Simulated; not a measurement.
## Electronic structure of CH₄O···CH₂O (SMILES CO.C=O) in real space

The calculation's input:

```
crystal:
  periodic: [false, false, false]
  atoms:
    - {symbol: C, position_ang: [0.505398, -0.067089, -1.412330]}
    - {symbol: O, position_ang: [-0.859985, 0.009057, -1.048162]}
    - {symbol: H, position_ang: [1.081564, -0.063563, -0.487335]}
    - {symbol: H, position_ang: [0.816431, 0.791153, -2.019477]}
    - {symbol: H, position_ang: [0.732889, -0.988864, -1.960559]}
    - {symbol: H, position_ang: [-1.391112, 0.009441, -1.846764]}
    - {symbol: C, position_ang: [-0.231870, 0.077909, 2.192014]}
    - {symbol: O, position_ang: [0.961300, 0.019751, 2.084496]}
    - {symbol: H, position_ang: [-0.897134, 0.082935, 1.309831]}
    - {symbol: H, position_ang: [-0.717380, 0.129269, 3.188387]}
basis:
  gaussian: {orbitals: "def2-TZVPPD.json"}
hamiltonian: {xc: pbe0, dispersion: d4}
output: {orbitals: {seedname: orbitals}}
```

Command:

```sh
dft run in.yaml --threads 4 --pin off --events-out ev --progress --plain --max-ram 9574MiB
```

Geometry: PBE0-D4/def2-TZVP.

The calculation used an electronic-structure code, RKS PBE0-D4/def2-TZVPPD.

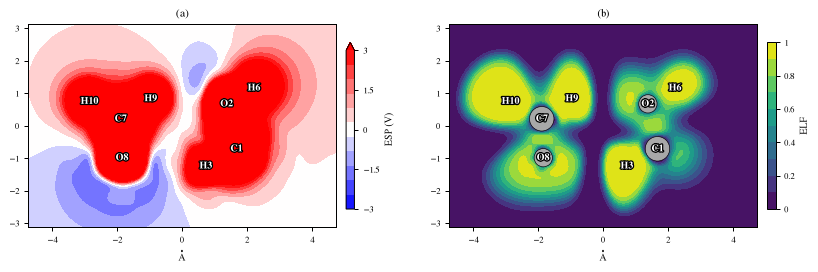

Figure 1. (a) molecular electrostatic potential; (b) ELF on the plane of atoms O8, C7 and H9. Grey discs cover the atomic cores in the ELF map.

What does the map show?

Answer. Atoms in the plane: C, O and H.
O2···H9 (2.36 Å): the ELF dips to about 0 between them (a non-bonded, intermolecular contact).
C–O (1.20 Å): the ELF peaks at about 0.85 between the atoms; a multiple bond.
O–H (0.96 Å): the ELF climbs to about 1 towards the hydrogen, as it does in any bond to H: an ordinary covalent bond to hydrogen.
C–H (1.09 Å): the ELF climbs to about 1 towards the hydrogen (a covalent bond by its length).
The ELF also peaks beside O8 and O2, away from the bonds: lone-pair regions.
Outside the dense part of the complex the potential is most negative (−1.9 V) near O8.

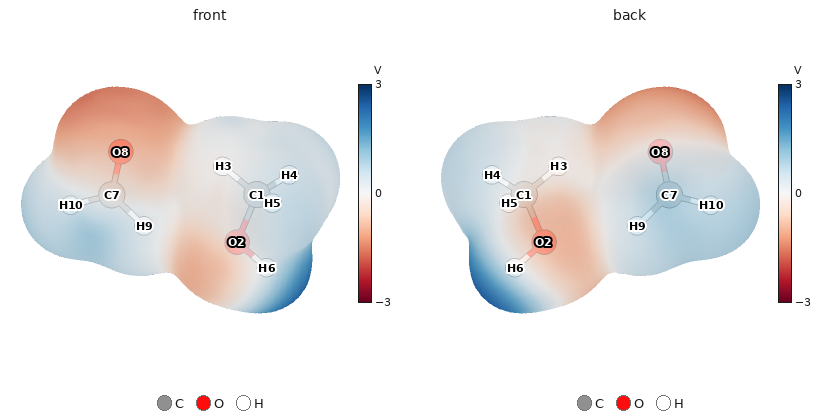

Figure 2. The electrostatic potential painted on the density surface at 0.002 e/bohr³, seen from the front and from behind; red is negative and blue positive.

Describe the electrostatic potential map.

Answer. The most negative region (about −1.5 V) lies over O8, the most positive (about +2.4 V) over H6. O8 is a likely acceptor of a hydrogen bond.

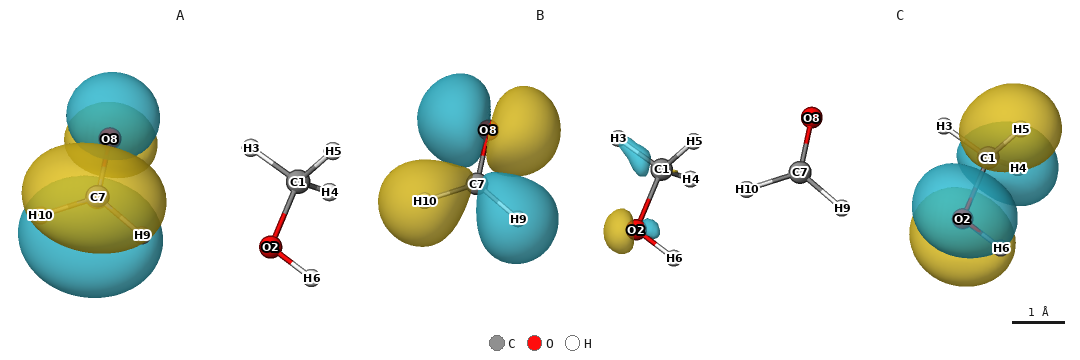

Figure 3. Three frontier orbitals at ±0.1 Å⁻³ᐟ² (yellow and cyan are the two phases), in no order.

Order the three orbitals by energy and name them.

Answer. C is the HOMO−1 (−8.10 eV). By Hirshfeld shares it lies mainly on O2 (about 65 %), C1 (about 15 %), H4 (about 10 %) and H5 (about 10 %). B is the HOMO (−7.50 eV). Its weight (Hirshfeld) is mainly on O8 (about 60 %), C7 (about 15 %), H10 (about 10 %) and H9 (about 10 %). A is the LUMO (−1.06 eV). It lies mainly on C7 (about 50 %), O8 (about 35 %), H10 (about 10 %) and H9 (about 10 %); π-antibonding (π*) across C7–O8.

What is the HOMO–LUMO gap?

Answer. 6.44 eV between the orbital energies.

Timing: the PBE0-D4/def2-TZVPPD run behind this (10 atoms in its input) took 1.6 s (wall time) on 4 threads of Arm Neoverse V2. The host was shared, so the time is rough. The program was a development build.
